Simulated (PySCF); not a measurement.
**BH5N2O3Si: density, localisation and related maps**

| atom | x (Å) | y (Å) | z (Å) |
| --- | --- | --- | --- |
| O | -0.1659 | 2.2317 | 0.7132 |
| Si | 0.3051 | 0.8691 | -0.1056 |
| O | 1.4328 | 1.4405 | -1.1633 |
| N | 0.7255 | -0.5470 | 0.8020 |
| B | -0.3281 | -1.2504 | 0.0908 |
| O | -0.7163 | -2.5534 | 0.1292 |
| N | -0.9116 | -0.1973 | -0.7132 |
| H | -0.8707 | 2.1037 | 1.3544 |
| H | 1.5611 | 2.3927 | -1.1279 |
| H | 1.4518 | -0.8522 | 1.4273 |
| H | -0.1815 | -3.0812 | 0.7274 |
| H | -1.6027 | -0.2416 | -1.4425 |

Geometry: PBE0-D3(BJ)/def2-SVP.

Level of theory: PySCF 2.14.0, PBE0/pcSseg-1, SCF density, gas phase, non-relativistic.

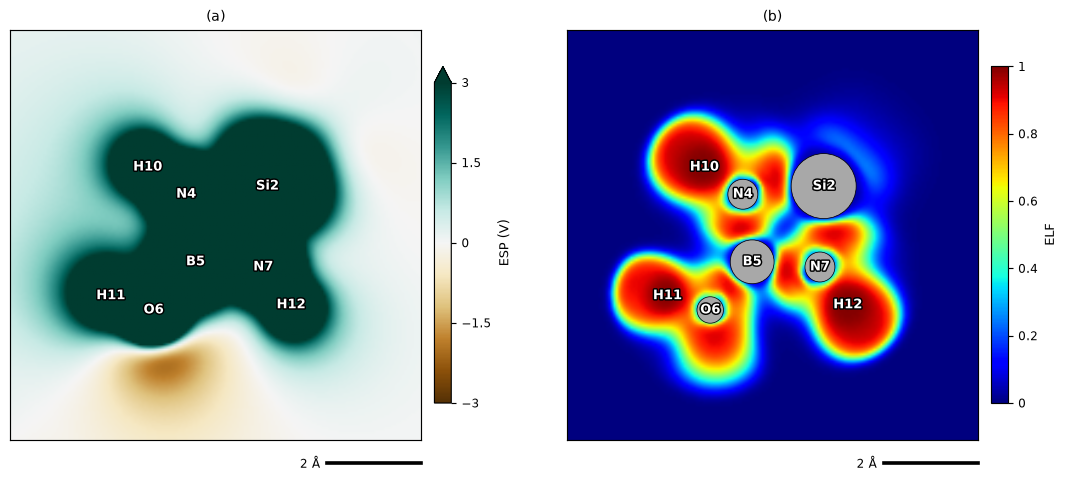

Figure 1. (a) molecular electrostatic potential; (b) electron localisation function on the plane of atoms N4, B5 and O6. Grey discs cover the atomic cores in the ELF map.

Question: Interpret the plot.

Answer: Atoms in the plane: Si, N, B, O and H. B–O (1.36 Å): the ELF peaks at about 0.90 between the atoms (a short, strongly polar bond). B–N (1.45 Å): the ELF peaks at about 0.90 between the atoms (a shared but strongly polarised pair). Si–N (1.73 Å): the ELF peaks at about 0.90 between the atoms, as expected for a shared but strongly polarised pair. O–H (0.96 Å): the ELF climbs to about 1 towards the hydrogen, as it does in any bond to H: an ordinary covalent bond to hydrogen. N–H (1.01 Å): the ELF climbs to about 1 towards the hydrogen: a covalent bond by its length. The ELF also peaks beside O6, away from the bonds: lone-pair regions. In this plane, outside the dense part of the molecule, the potential is most negative (−2.0 V) near O6.

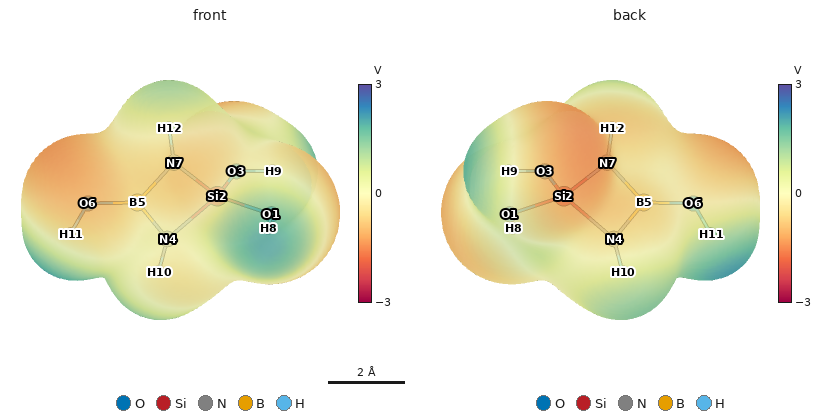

Figure 2. The molecular electrostatic potential painted on the density surface at 0.001 e/bohr³, seen from the front and from behind; the colour scale runs from red (negative) to blue (positive).

Question: Which sites attract a positive test charge, and which a negative one?

Answer: A positive charge is drawn to the negative regions and a negative charge to the positive ones. The most negative region (about −1.5 V) lies over O3, the most positive (about +2.1 V) over H8 and H11. O3 is a likely acceptor of a hydrogen bond.

Question: What dipole moment does the calculation give?

Answer: Its dipole moment is 1.93 D.

The PBE0/pcSseg-1 NMR shielding run behind this (12 atoms in its input) took 19 s of wall time on one thread of Arm Neoverse V1, with a peak memory of 0.84 GiB. The host was shared with other jobs, which can slow a run.
